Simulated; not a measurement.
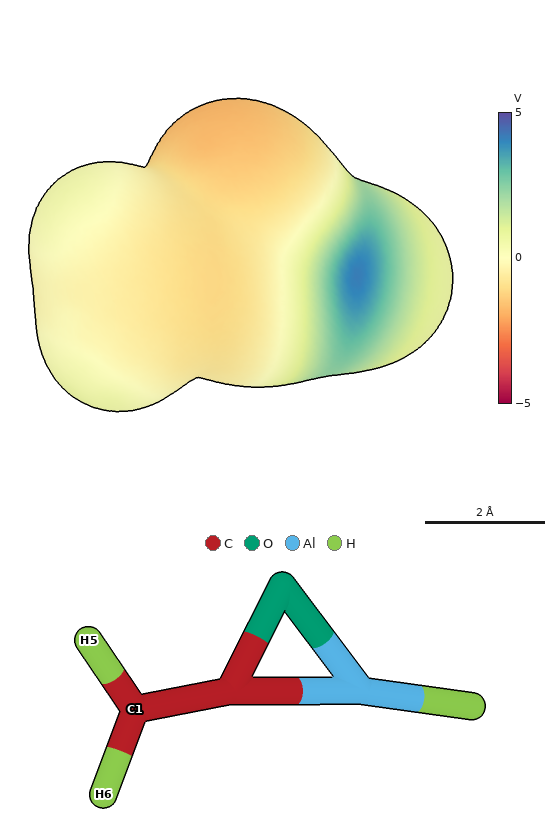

The picture shows: C2H3AlO. The electrostatic potential painted on the density surface at 0.002 e/bohr³, seen at a tilt; the colour scale runs from red (negative) to blue (positive). The bare structure is drawn below in the same view.

Geometry: PBE0-D4/def2-TZVP.

Level of theory: RKS PBE0-D4/def2-TZVPP.

```xyz
7

C    -0.5669    0.9160    0.9572
C    -0.0518    0.0784    0.0755
O     1.0810   -0.7583    0.2469
Al    0.4454   -0.9991   -1.3405
H    -0.1298    1.0319    1.9448
H    -1.4396    1.5024    0.7029
H     0.7229   -1.8394   -2.6325
```

Where is the surface potential most negative and most positive?

The most negative region (about −1.7 V, or −39 kcal/mol for a unit charge) lies over O3, the most positive (about +4.0 V, or +92 kcal/mol for a unit charge) over Al4. O3 is a likely acceptor of a hydrogen bond.

The PBE0-D4/def2-TZVPP single point behind this (7 atoms in its input) took 1.9 s on 2 threads of Arm Neoverse V2. Command: `dft run in.yaml --threads 2 --pin off --events-out ev --progress --plain --max-ram 4352MiB`. The host was shared, and the program was a development build.
